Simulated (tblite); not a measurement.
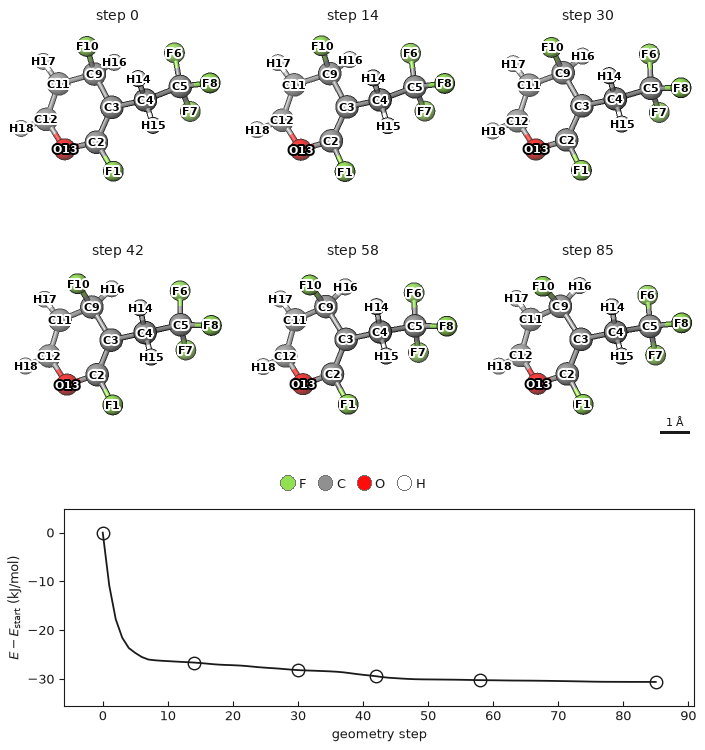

Frames of a relaxation of C7H5F5O, marked on the history of the run. The picture is a ball-and-stick view, seen from a free direction.

All numbers below come from tblite 0.8.0, GFN2-xTB geometry optimisation, gas phase. 

> Describe the path.

The energy falls by 30.6 kJ/mol in 85 geometry steps. The largest move after the best rigid fit is that of H16, 0.65 Å. By element the largest moves are H 0.65 Å, F 0.61 Å, C 0.25 Å, O 0.11 Å. Among the contacts that change: C2–O13 1.392 → 1.338 Å, C9–F10 1.360 → 1.409 Å, C2–C3 1.360 → 1.334 Å, C5–F8 1.357 → 1.339 Å. Among the angles between lasting bonds that change: F1–C2–O13 119.1° → 110.4°, C11–C9–H16 107.6° → 112.4°, F1–C2–C3 118.0° → 122.4°. From step 0 to 14: F1 moves most (0.13 Å), energy −26.6 kJ/mol. From step 14 to 30: F10 moves most (0.20 Å), energy −1.55 kJ/mol. From step 30 to 42: F and H atoms move most (0.18 Å), energy −1.25 kJ/mol. From step 42 to 58: H18 moves most (0.13 Å), energy −0.80 kJ/mol. From step 58 to 85: F6 moves most (0.17 Å), energy −0.37 kJ/mol.

Time and hardware: the GFN2-xTB geometry optimisation behind this (18 atoms in its input) took 1.3 s of wall time on one thread of Arm Neoverse N1, with a peak memory of 0.18 GiB. The host was shared, so the time is rough.
